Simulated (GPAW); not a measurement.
# C2H3FSi: property calculation

System: C2H3FSi, SMILES FC#C[SiH3].
Method: PBE/real-space grid, scalar-relativistic datasets (GPAW 26.7.0).

The geometry comes from this level: GFN2-xTB.

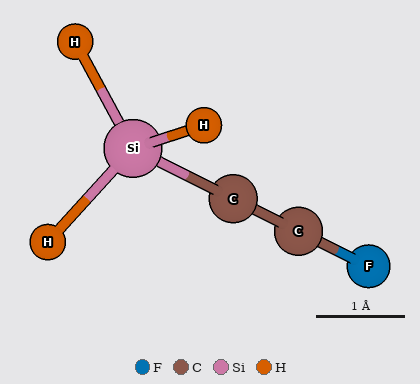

Figure 1. The structure as given in the input (ball-and-stick view, seen at a tilt). Bond lengths as drawn: C–C 1.20 Å, C–F 1.29 Å, C–Si 1.85 Å and H–Si 1.46 Å.

## Input file (run_sp.py)
```python
import numpy as np
from ase import Atoms
from ase.units import Bohr, Debye
from gpaw import GPAW

# Atomic positions
positions_bohr = np.array(
              [[  3.412845,  -4.372354,   2.449822],
               [  2.041036,  -2.615778,   1.463895],
               [  0.765641,  -0.981618,   0.545356],
               [ -1.202149,   1.539314,  -0.862962],
               [ -2.882494,   0.359313,  -2.715140],
               [ -2.638209,   2.718220,   1.184839],
               [  0.503329,   3.352884,  -2.065811]])
atoms = Atoms("FCCSiHHH", positions=positions_bohr * Bohr)
atoms.center(vacuum=4.5)

# Calculator
dft = GPAW(mode="fd", xc="PBE", h=0.2, maxiter=100, txt="-")
atoms.calc = dft

energy = atoms.get_potential_energy()
print(f"Energy                  {energy:.5f} eV")
forces = atoms.get_forces()
print("Forces (eV/Ang)")
for symbol, f in zip(atoms.symbols, forces):
    print(f'{symbol:2} {f[0]:9.4f} {f[1]:9.4f} {f[2]:9.4f}')
dipole = atoms.get_dipole_moment() / Debye
print(f"Dipole = {np.linalg.norm(dipole):.3f} D")
homo, lumo = dft.get_homo_lumo()
print(f"HOMO                    {homo:.3f} eV")
print(f"LUMO                    {lumo:.3f} eV")
print(f"Gap = {lumo - homo:.3f} eV")
```

Launch command:
```bash
python3 -u run_sp.py | tee run_sp.out
```

## Log
```
__  _  _
 | _ |_)|_||  |
 |__||  | ||/\| - 26.7.0

units:  Angstrom and eV
cores:  1
OpenMP: False

Versions:
  Python: 3.12.14
  ASE:    3.29.0
  Numpy:  2.5.5
  Scipy:  1.18.1
  Libxc:  7.0.0

        _gpaw.cpython-312-aarch64-linux-gnu.so

Input parameters:
  mode=FD(),
  h=0.2,
  maxiter=100,
  xc=XC(name='PBE')

Diagonalizing LCAO Hamiltonian
Converting LCAO to fd mode
         .-----------------------------.
        /|                             |
       / |                             |
      /  |                             |
     /   |                             |
    /    |                             |
   /     |                             |
  /      |                             |
 *       |                             |
 |       |       H                     |
 |       |                             |
 |       |         SC CF               |
 |       |      H                      |
 |       |                             |
 |       .-----------------------------.
 |      /                             /
 |     /                             /
 |    /                             /
 |   /                             /
 |  /                             /
 | /                             /
 |/                             /
 *-----------------------------*

Atoms  # Å, Bohr magnetons
|   | symbol |        x |        y |        z |    initial magnetic moments |
|---|--------|----------|----------|----------|-----------------------------|
| 0 |      F | 7.831350 | 4.500000 | 7.233180 | ( 0.0000,  0.0000,  0.0000) |
| 1 |      C | 7.105420 | 5.429540 | 6.711450 | ( 0.0000,  0.0000,  0.0000) |
| 2 |      C | 6.430510 | 6.294300 | 6.225380 | ( 0.0000,  0.0000,  0.0000) |
| 3 |     Si | 5.389200 | 7.628320 | 5.480130 | ( 0.0000,  0.0000,  0.0000) |
| 4 |      H | 4.500000 | 7.003890 | 4.500000 | ( 0.0000,  0.0000,  0.0000) |
| 5 |      H | 4.629270 | 8.252170 | 6.563780 | ( 0.0000,  0.0000,  0.0000) |
| 6 |      H | 6.291700 | 8.588020 | 4.843610 | ( 0.0000,  0.0000,  0.0000) |

Unit cell  # Å
| periodic |         x |         y |         z |   lengths |    angles |
|----------|-----------|-----------|-----------|-----------|-----------|
|       no | 12.331350 |  0.000000 |  0.000000 | 12.331350 | 90.000000 |
|       no |  0.000000 | 13.088020 |  0.000000 | 13.088020 | 90.000000 |
|       no |  0.000000 |  0.000000 | 11.733180 | 11.733180 | 90.000000 |

Number of symmetries: 1
Symmetry operations  # r_c * U_cc + t_c -> r_c
|   | kind |            matrix            |
|---|------|------------------------------|
| 0 |  E   |  1, 0, 0,  0, 1, 0,  0, 0, 1 |

BZ-sampling:
  Number of BZ points: 1
  Number of IBZ points: 1

  Monkhorst-Pack size: [1, 1, 1]
  Monkhorst-Pack shift: [0, 0, 0]

K-points  # in reciprocal-cell coordinates
|   |                                coordinates |     weight |
|---|--------------------------------------------|------------|
| 0 | (  0.00000000,   0.00000000,   0.00000000) | 1.00000000 |

Uniform wave function grid shape: (np.int64(59), np.int64(63), np.int64(59))
Spin-components: 1 (collinear spins)
Bands:           18
Projectors:      29
Spin-degeneracy: 2
Datatype:        float64

  Storage: CPU
  Wave functions: 31_579_632 bytes (31_579_632 per core)

Parallelization:
  kpt:    1
  domain: 1
  band:   1

Density:
  Valence electrons: 22.0
  Components: 1
  Grid points: [60 64 60]
  Charge: 0.0  # |e|

Potential:
  Grid points: [60 64 60]

species:
  F:
    name:    Fluorine
    Z:       9.0
    valence: 7
    core:    2
    charge:  0.0  # [|e|]
    file:    F.PBE.gz
    compensation charges:
      type: gauss
      rc: 0.20  # [Å]
      lmax: 2
    cutoffs:
      filter: 1.14  # [Å]
      core: 0.74  # [Å]
    projectors
    | kind |    occ | energy [eV] | rcut [Å] |
    |------|--------|-------------|----------|
    |   2s |  2.000 |     -29.898 |    0.635 |
    |   2p |  5.000 |     -11.110 |    0.635 |
    |    s |        |      -2.687 |    0.635 |
    |    p |        |      16.102 |    0.635 |
    |    d |        |       0.000 |    0.635 |

    Using partial waves for F as LCAO basis

  C:
    name:    Carbon
    Z:       6.0
    valence: 4
    core:    2
    charge:  0.0  # [|e|]
    file:    C.PBE.gz
    compensation charges:
      type: gauss
      rc: 0.20  # [Å]
      lmax: 2
    cutoffs:
      filter: 1.14  # [Å]
      core: 1.14  # [Å]
    projectors
    | kind |    occ | energy [eV] | rcut [Å] |
    |------|--------|-------------|----------|
    |   2s |  2.000 |     -13.751 |    0.635 |
    |   2p |  2.000 |      -5.284 |    0.635 |
    |    s |        |      13.461 |    0.635 |
    |    p |        |      21.927 |    0.635 |
    |    d |        |       0.000 |    0.635 |

    Using partial waves for C as LCAO basis

  Si:
    name:    Silicon
    Z:       14.0
    valence: 4
    core:    10
    charge:  0.0  # [|e|]
    file:    Si.PBE.gz
    compensation charges:
      type: gauss
      rc: 0.33  # [Å]
      lmax: 2
    cutoffs:
      filter: 1.86  # [Å]
      core: 2.06  # [Å]
    projectors
    | kind |    occ | energy [eV] | rcut [Å] |
    |------|--------|-------------|----------|
    |   3s |  2.000 |     -10.812 |    1.058 |
    |   3p |  2.000 |      -4.081 |    1.058 |
    |    s |        |      16.399 |    1.058 |
    |    p |        |      23.130 |    1.058 |
    |    d |        |       0.000 |    1.058 |

    Using partial waves for Si as LCAO basis

  H:
    name:    Hydrogen
    Z:       1.0
    valence: 1
    core:    0
    charge:  0.0  # [|e|]
    file:    H.PBE.gz
    compensation charges:
      type: gauss
      rc: 0.15  # [Å]
      lmax: 2
    cutoffs:
      filter: 0.85  # [Å]
      core: 0.53  # [Å]
    projectors
    | kind |    occ | energy [eV] | rcut [Å] |
    |------|--------|-------------|----------|
    |   1s |  1.000 |      -6.494 |    0.476 |
    |    s |        |      20.717 |    0.476 |
    |    p |        |       0.000 |    0.476 |

    Using partial waves for H as LCAO basis

Reference energy: -12693.151753  # eV

eigensolver:
  PPCG
  Converge bands: occupied
  niter=2

density mixing:
  MSR1-Mixer
  Pratt-step length: 0.05
  Maximum mixing coefficient: 0.75
  Old densities: 10
  SVD Regularization: 0.005
  Good broyden scale: 1.0
  Trust region scale: 1.0
  Backstep threshold: 4.0
  History deletion threshold: 6.0
  Fourier metric: weight=20.0, sigma=0.015

occupation numbers:
  # Zero width

FastPoissonSolver using
    Stencil: 6*3+1=19 point O(h^6) finite-difference Laplacian
    FFT axes: []
    FST axes: [np.int64(0), np.int64(2), np.int64(1)]

xc functional:
  name: PBE with 2 nearest neighbor stencil
interpolation: tri-quintic # 5. degree polynomial

Initialization done in: 1.466 s

convergence criteria:
- Maximum [total energy] change in last 3 cyles: 0.0005 eV / valence electron
- Maximum integral of absolute [dens]ity change: 0.0001 electrons / valence electron
- Maximum integral of absolute [eigenst]ate change: 4e-08 eV^2 / valence electron
maximum number of iterations: 100

SCF iterations
|iter     |     time |      energy | eigst |  dens |
|---------|----------|-------------|-------|-------|
|iter:   1| 00:00:02 |  -38.788091 | +1.16 |       |
|iter:   2| 00:00:04 |  -38.216427 | -0.06 | -0.67 |
|iter:   3| 00:00:05 |  -35.304857 | +0.26 | -0.71 |
|iter:   4| 00:00:06 |  -35.177591 | +0.12 | -1.24 |
|iter:   5| 00:00:07 |  -35.077285 | -0.83 | -1.45 |
|iter:   6| 00:00:08 |  -35.082169 | -1.61 | -1.85 |
|iter:   7| 00:00:10 |  -35.082110c| -2.59 | -2.41 |
|iter:   8| 00:00:11 |  -35.082142c| -3.09 | -2.73 |
|iter:   9| 00:00:12 |  -35.082115c| -3.78 | -3.08 |
|iter:  10| 00:00:13 |  -35.082118c| -4.86 | -3.67 |
|iter:  11| 00:00:14 |  -35.082119c| -5.68 | -4.24c|
|iter:  12| 00:00:16 |  -35.082119c| -6.48 | -4.65c|
|iter:  13| 00:00:17 |  -35.082119c| -7.23 | -5.22c|
|iter:  14| 00:00:18 |  -35.082119c| -7.68c| -5.66c|

Converged in 14 steps
SCF loop duration: 16.036 s (1.145 s/step)
Energy contributions relative to reference atoms: (reference = -12693.151753)

Energy contributions:
  Kinetic:          41.605873
  Coulomb:         -43.701282
  Zero:              0.667519
  External:          0.000000
  Xc:              -33.654228
  Entropy:           0.000000
  Spinorbit:         0.000000
  ----------------------------
  Free energy:     -35.082119
  Extrapolated:    -35.082119

dipole moment: (-0.045931, 0.058293, -0.032995)  # |e|*Ang

Fermi level: -3.885
Eigenvalues  # (at kpt = [0.000, 0.000, 0.000])
| band index |      eig [eV] | occ [0-2] |
|------------|---------------|-----------|
|          0 |       -32.710 |     2.000 |
|        ... |               |           |
|          3 |       -14.040 |     2.000 |
|          4 |       -12.606 |     2.000 |
|          5 |       -12.597 |     2.000 |
|          6 |        -9.933 |     2.000 |
|          7 |        -8.947 |     2.000 |
|          8 |        -8.945 |     2.000 |
|          9 |        -6.928 |     2.000 |
|         10 |        -6.926 |     2.000 |
|         11 |        -0.844 |     0.000 |
|         12 |        -0.637 |     0.000 |
|         13 |        -0.635 |     0.000 |
|         14 |        -0.158 |     0.000 |
|         15 |        -0.017 |     0.000 |
|         16 |         0.719 |     0.000 |
|         17 |         0.743 |     0.000 |

Gap: 6.081 eV
Transition (v -> c):
  (s=0, k=0, n=10, [0.00, 0.00, 0.00]) -> (s=0, k=0, n=11, [0.00, 0.00, 0.00])
No difference between direct/indirect transitions
vacuum-level: 0.000  # V
Energy                  -35.08212 eV

Forces  # eV/Ang
|        x |        y |        z |
|----------|----------|----------|
|  0.12188 |  0.20387 | -0.11970 |  # F    0
|  1.00489 | -1.29287 |  0.72655 |  # C    1
| -1.04666 |  1.38851 | -0.77333 |  # C    2
|  0.67292 | -0.87444 |  0.49285 |  # Si   3
| -0.38918 | -0.11331 | -0.38631 |  # H    4
| -0.32841 |  0.29783 |  0.31505 |  # H    5
|  0.24162 |  0.42130 | -0.27882 |  # H    6

Force computation time: 0.053  # s
Forces (eV/Ang)
F     0.1219    0.2039   -0.1197
C     1.0049   -1.2929    0.7266
C    -1.0467    1.3885   -0.7733
Si    0.6729   -0.8744    0.4928
H    -0.3892   -0.1133   -0.3863
H    -0.3284    0.2978    0.3151
H     0.2416    0.4213   -0.2788
Dipole = 0.390 D
HOMO                    -6.926 eV
LUMO                    -0.844 eV
Gap = 6.081 eV
```

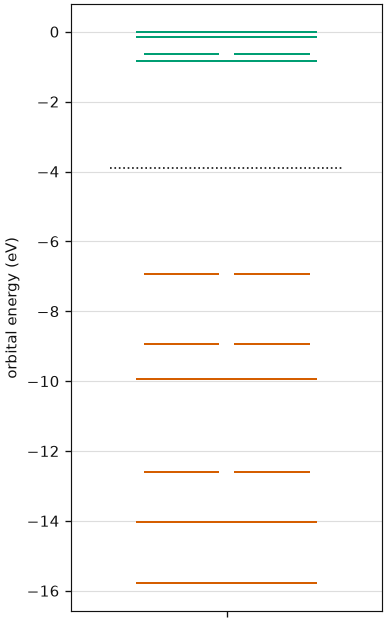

Figure 2. Orbital energies near the frontier; the dotted line parts filled from empty levels, and levels within 0.02 eV of each other stand side by side. Highest filled −6.93 eV, lowest empty −0.84 eV, 6.09 eV apart.

## Summary

- outcome: converged
- energy relative to the program's reference atoms: −35.0821 eV
- largest force: 1.903 eV/Å
- HOMO: −6.93 eV
- LUMO: −0.84 eV
- dipole moment: 0.39 D
- hardware: 1 thread of Arm Neoverse V2, 24 GiB of memory available, shared host
- wall time: 18 s
- peak memory: 0.64 GiB
